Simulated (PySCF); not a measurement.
# C₅H₇N: runs on many settings, part 2 of 2

PySCF 2.14.0. Atoms count from 0. The steps go on from the part before.

**4. Shielding tensors: BP86/pcSseg-1**

The job: settings as JSON, then the geometry in Å.

```
{"job": {"kind": "nmr", "xc": "BP86", "basis": "pcSseg-1", "pop": true, "scf": {"max_cycle": 99}}, "charge": 0, "multiplicity": 1}
C     -1.616936    -1.051006    -0.317615
C     -0.574891     0.207593     0.250637
C     -1.264715     1.261258     0.121236
N     -1.614553     2.352961     0.133569
C      0.588827    -0.294351     0.613484
C      1.600485     0.368819    -0.321561
H     -1.296808    -2.079542    -0.326411
H     -2.612774    -0.846992    -0.673583
H      0.786696    -1.365826     0.680799
H      0.686275     0.138863     1.612926
H      2.611076     0.216296     0.049459
H      1.530458    -0.055683    -1.321264
H      1.412945     1.438542    -0.388270
```

Method: GIAO BP86/pcSseg-1 NMR shielding, non-relativistic, gas phase.

What it wrote:

```text
final grid: 104640 points
cycle   1  E = -249.1911745104  dE =  7.486e-01  |g| = 5.861e-01  |ddm| = 3.420e+00
cycle   2  E = -248.4606686438  dE =  7.305e-01  |g| = 1.583e+00  |ddm| = 2.704e+00
cycle   3  E = -249.1632669430  dE = -7.026e-01  |g| = 6.221e-01  |ddm| = 2.368e+00
cycle   4  E = -249.2834223898  dE = -1.202e-01  |g| = 1.307e-01  |ddm| = 6.495e-01
cycle   5  E = -249.2767636637  dE =  6.659e-03  |g| = 2.048e-01  |ddm| = 2.866e-01
cycle   6  E = -249.2883757482  dE = -1.161e-02  |g| = 3.389e-02  |ddm| = 2.104e-01
cycle   7  E = -249.2886559877  dE = -2.802e-04  |g| = 5.886e-03  |ddm| = 4.161e-02
cycle   8  E = -249.2886651663  dE = -9.179e-06  |g| = 1.894e-03  |ddm| = 7.653e-03
cycle   9  E = -249.2886658968  dE = -7.305e-07  |g| = 9.192e-04  |ddm| = 1.511e-03
cycle  10  E = -249.2886661073  dE = -2.105e-07  |g| = 3.967e-04  |ddm| = 6.191e-04
cycle  11  E = -249.2886661070  dE =  3.020e-10  |g| = 6.028e-05  |ddm| = 4.490e-04
cycle  12  E = -249.2886661140  dE = -6.967e-09  |g| = 3.373e-05  |ddm| = 1.076e-04
cycle  13  E = -249.2886661143  dE = -2.947e-10  |g| = 4.932e-06  |ddm| = 3.326e-05
converged SCF energy = -249.2886661143

GIAO shielding tensors (ppm)
atom      isotropic    diamagn.    paramagn.     s11        s22        s33       span
  0 C      -77.786     250.971    -328.757   -346.424     26.031     87.036    433.460
  1 C      -10.477     259.657    -270.134   -242.277     51.008    159.839    402.116
  2 C       60.374     258.705    -198.331    -47.314    -41.811    270.246    317.560
  3 N     -149.017     344.435    -493.451   -201.103   -176.764    -69.183    131.920
  4 C      153.121     245.766     -92.645    139.256    153.241    166.865     27.609
  5 C      159.505     248.463     -88.958    143.751    152.774    181.990     38.239
  6 H       20.163      31.103     -10.940      4.147     26.619     29.722     25.575
  7 H       20.841      30.180      -9.339      6.067     26.049     30.408     24.340
  8 H       27.772      29.955      -2.183     24.364     25.357     33.594      9.229
  9 H       28.462      28.755      -0.293     24.924     26.930     33.532      8.608
 10 H       30.131      28.721       1.409     26.334     27.530     36.527     10.193
 11 H       30.673      30.311       0.362     28.056     28.712     35.251      7.195
 12 H       30.281      30.554      -0.273     26.129     29.609     35.105      8.976
```

Run time: 18 s. Hardware: 1 thread of Arm Neoverse V1, shared host; peak memory 0.64 GiB.

A normal end doesn't make this result sound: one atom of the first bond was moved so that the bond is 1.3 times as long. Its HOMO lies at -5.79 eV, against -6.83 eV in step 2 (LDA/6-31G-J), a different level, so the two don't compare directly.

**5. TDDFT and polarisability: OLYP/6-31G**

Same as in step 4 but for these lines:

```diff
@@ -1,4 +1,4 @@
-{"job": {"kind": "nmr", "xc": "BP86", "basis": "pcSseg-1", "pop": true, "scf": {"max_cycle": 99}}, "charge": 0, "multiplicity": 1}
+{"job": {"kind": "uv", "xc": "OLYP", "basis": "6-31G", "nstates": 25, "ntriplets": 5, "tda": true, "scf": {"diis": false, "max_cycle": 88}}, "charge": 0, "multiplicity": 1}
 C     -1.616936    -1.051006    -0.317615
-C     -0.574891     0.207593     0.250637
+C     -0.815363    -0.082853     0.119502
 C     -1.264715     1.261258     0.121236
```

With the program's defaults for keys left out, this is: TDA OLYP/6-31G, vertical, gas phase, core orbitals frozen in the response.

What it wrote:

```text
final grid: 104640 points
cycle   1  E = -249.2287153705  dE =  5.876e-01  |g| = 5.270e-01  |ddm| = 3.560e+00
cycle   2  E = -249.0018115169  dE =  2.269e-01  |g| = 1.111e+00  |ddm| = 1.828e+00
cycle   3  E = -247.7786374669  dE =  1.223e+00  |g| = 2.417e+00  |ddm| = 3.125e+00
cycle   4  E = -242.0696131504  dE =  5.709e+00  |g| = 3.658e+00  |ddm| = 5.562e+00
cycle   5  E = -215.9577382590  dE =  2.611e+01  |g| = 5.934e+00  |ddm| = 4.199e+01
cycle   6  E = -187.5313542079  dE =  2.843e+01  |g| = 7.134e+00  |ddm| = 4.992e+01
cycle   7  E = -184.9936945364  dE =  2.538e+00  |g| = 7.062e+00  |ddm| = 5.307e+01
cycle   8  E = -179.7362073288  dE =  5.257e+00  |g| = 6.622e+00  |ddm| = 5.463e+01
cycle   9  E = -187.3260717334  dE = -7.590e+00  |g| = 6.169e+00  |ddm| = 5.162e+01
cycle  10  E = -183.9903614125  dE =  3.336e+00  |g| = 6.561e+00  |ddm| = 3.575e+01
[... 68 cycles left out ...]
cycle  79  E = -181.3948039059  dE =  2.570e+00  |g| = 6.032e+00  |ddm| = 3.897e+01
cycle  80  E = -183.9648378774  dE = -2.570e+00  |g| = 6.617e+00  |ddm| = 3.897e+01
cycle  81  E = -181.3948039059  dE =  2.570e+00  |g| = 6.032e+00  |ddm| = 3.897e+01
cycle  82  E = -183.9648378774  dE = -2.570e+00  |g| = 6.617e+00  |ddm| = 3.897e+01
cycle  83  E = -181.3948039059  dE =  2.570e+00  |g| = 6.032e+00  |ddm| = 3.897e+01
cycle  84  E = -183.9648378774  dE = -2.570e+00  |g| = 6.617e+00  |ddm| = 3.897e+01
cycle  85  E = -181.3948039059  dE =  2.570e+00  |g| = 6.032e+00  |ddm| = 3.897e+01
cycle  86  E = -183.9648378774  dE = -2.570e+00  |g| = 6.617e+00  |ddm| = 3.897e+01
cycle  87  E = -181.3948039059  dE =  2.570e+00  |g| = 6.032e+00  |ddm| = 3.897e+01
cycle  88  E = -183.9648378774  dE = -2.570e+00  |g| = 6.617e+00  |ddm| = 3.897e+01
SCF not converged, last energy = -183.9648378774
```

Run time: 35 s. Hardware: 1 thread of Arm Neoverse V1, shared host; peak memory 0.5 GiB.

Why it failed: The SCF swings between two densities 2.57 Eh apart: plain iteration without DIIS overshoots. The remedy is to turn DIIS on. Numbers printed on the way are no properties of the molecule.

**6. Ultraviolet spectrum: BHandHLYP/def2-TZVP**

Same as in step 5 but for these lines:

```diff
@@ -1,2 +1,2 @@
-{"job": {"kind": "uv", "xc": "OLYP", "basis": "6-31G", "nstates": 25, "ntriplets": 5, "tda": true, "scf": {"diis": false, "max_cycle": 88}}, "charge": 0, "multiplicity": 1}
+{"job": {"kind": "uv", "xc": "BHandHLYP", "basis": "def2-TZVP", "nstates": 12, "ntriplets": 5, "tda": false}, "charge": 0, "multiplicity": 1}
 C     -1.616936    -1.051006    -0.317615
```

Method: TDDFT BHandHLYP/def2-TZVP, vertical, gas phase, core orbitals frozen in the response.

What it wrote:

```text
coarse grid: 10832 points
cycle   1  E = -249.3441163076  dE =  8.477e-01  |g| = 4.614e-01  |ddm| = 2.696e+00
cycle   2  E = -249.2929659269  dE =  5.115e-02  |g| = 7.156e-01  |ddm| = 1.177e+00
cycle   3  E = -249.4007949476  dE = -1.078e-01  |g| = 6.599e-02  |ddm| = 7.533e-01
cycle   4  E = -249.4016782244  dE = -8.833e-04  |g| = 3.498e-02  |ddm| = 7.852e-02
cycle   5  E = -249.4019811963  dE = -3.030e-04  |g| = 4.266e-03  |ddm| = 3.224e-02
cycle   6  E = -249.4019856686  dE = -4.472e-06  |g| = 1.654e-03  |ddm| = 5.656e-03
final grid: 104640 points
cycle   7  E = -249.3987768704  dE = -2.508e-05  |g| = 3.336e-03  |ddm| = 5.809e-02
cycle   8  E = -249.3987770910  dE = -2.206e-07  |g| = 3.242e-03  |ddm| = 6.701e-03
cycle   9  E = -249.3987796199  dE = -2.529e-06  |g| = 6.207e-04  |ddm| = 2.268e-03
cycle  10  E = -249.3987796890  dE = -6.905e-08  |g| = 3.073e-04  |ddm| = 5.842e-04
cycle  11  E = -249.3987797062  dE = -1.720e-08  |g| = 8.798e-05  |ddm| = 3.449e-04
cycle  12  E = -249.3987797080  dE = -1.856e-09  |g| = 2.155e-05  |ddm| = 7.109e-05
cycle  13  E = -249.3987797081  dE = -1.099e-10  |g| = 5.240e-06  |ddm| = 3.527e-05
converged SCF energy = -249.3987797081

Static polarisability (au): isotropic 61.948, principal 45.296 63.692 76.855

Singlet excitations
state   eV       nm        f      main configurations
  1   6.3913    194.0   0.33190   H->L 0.90
  2   6.6437    186.6   0.00012   H-1->L 0.86
  3   7.2814    170.3   0.00034   H->L+2 0.68
  4   8.0151    154.7   0.08327   H-3->L 0.42, H-2->L 0.26, H-1->L+2 0.08
  5   8.0718    153.6   0.05966   H-4->L 0.30, H-2->L 0.17, H->L+1 0.12
  6   8.1900    151.4   0.00560   H->L+1 0.71
  7   8.5057    145.8   0.00443   H-4->L 0.28, H-5->L 0.22, H-3->L 0.21
  8   8.8606    139.9   0.00455   H->L+3 0.81, H->L+4 0.08
  9   9.0945    136.3   0.00595   H-5->L 0.45, H-2->L 0.17, H-4->L 0.10
 10   9.2592    133.9   0.02014   H->L+5 0.29, H->L+2 0.14, H->L+4 0.11
 11   9.4894    130.7   0.06471   H->L+6 0.11, H-2->L+2 0.10, H->L+5 0.10
 12   9.6329    128.7   0.02582   H-2->L+2 0.15, H-6->L 0.14, H->L+4 0.14

Triplet excitations (Tamm-Dancoff, eV): 3.6643 6.2005 6.2330 6.8176 7.0040
```

Run time: 34 s. Hardware: 1 thread of Arm Neoverse V1, shared host; peak memory 0.89 GiB.

Frontier orbitals and where they lie:

```
orbital      eV                       atoms
 HOMO−3  -11.77   C5 21 %, C4 15 %, N3 12 %
 HOMO−2  -11.47   N3 19 %, C2 18 %, C5 16 %
 HOMO−1  -10.82    N3 45 %, C2 35 %, C1 7 %
   HOMO   -8.99   C0 38 %, C1 26 %, N3 17 %
   LUMO   -0.29   C0 41 %, C1 23 %, C2 14 %
 LUMO+1    1.65  H8 16 %, H9 15 %, H11 10 %
 LUMO+2    2.12   C2 28 %, N3 25 %, H6 12 %
```

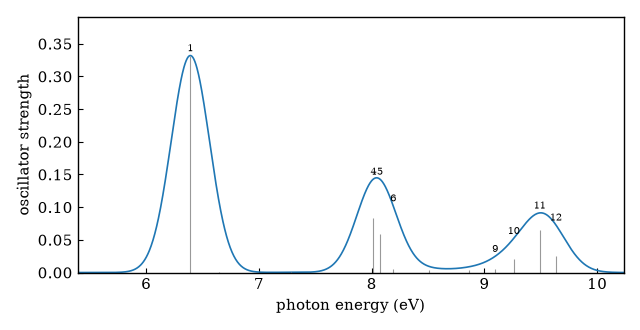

Absorption spectrum from the 12 singlet states computed; above the last one it falls off for lack of states. Lines are broadened to a width of 0.40 eV (Gaussian).

Ground-state properties from the same run:

```
           property  computed
  dipole moment (D)      4.11
polarisability (Å³)      9.18
 HOMO–LUMO gap (eV)      8.71
      −ε(HOMO) (eV)      9.00
```

**7. Outcome**

The summary covers parts 1 to 2.

| quantity | value |
| --- | --- |
| shieldings of C, H (LDA/6-31G-J, benzene, a mean where the table joins atoms) | C0 49.4, C1 56.3, C2 63.5, C4 153.8, C5 173.6, H7 26.1, H6 26.2, H8 29.8 ppm and more |
| largest coupling of the table (KT3/IGLO-II) | ¹J(C,H) C0–H7, 170.3 Hz |
| lowest singlet (BHandHLYP/def2-TZVP) | 6.39 eV (194 nm), f = 0.332 |
| lowest triplet | 3.66 eV |
| property runs in this session | 5, of which 1 failed and 1 gave unsound results |

Single values in the summary come from the first sound run of each kind (LDA/6-31G-J; KT3/IGLO-II; BHandHLYP/def2-TZVP), which need not be the best level. At LDA/6-31G-J: The widest tensor belongs to N3: span 404 ppm, with a paramagnetic part of -370 ppm. In the run at KT3/IGLO-II, the largest coupling of the table is C0–H7, 170.3 Hz, of which the Fermi-contact term gives 169.7 Hz. Couplings across rotatable bonds belong to this one conformer; where others are populated, the observed values are averages. The first singlet state (HOMO→LUMO 0.90) lies at 6.39 eV and is bright. The lowest triplet lies 2.73 eV below the lowest singlet (triplets in Tamm-Dancoff, singlets in full TDDFT).
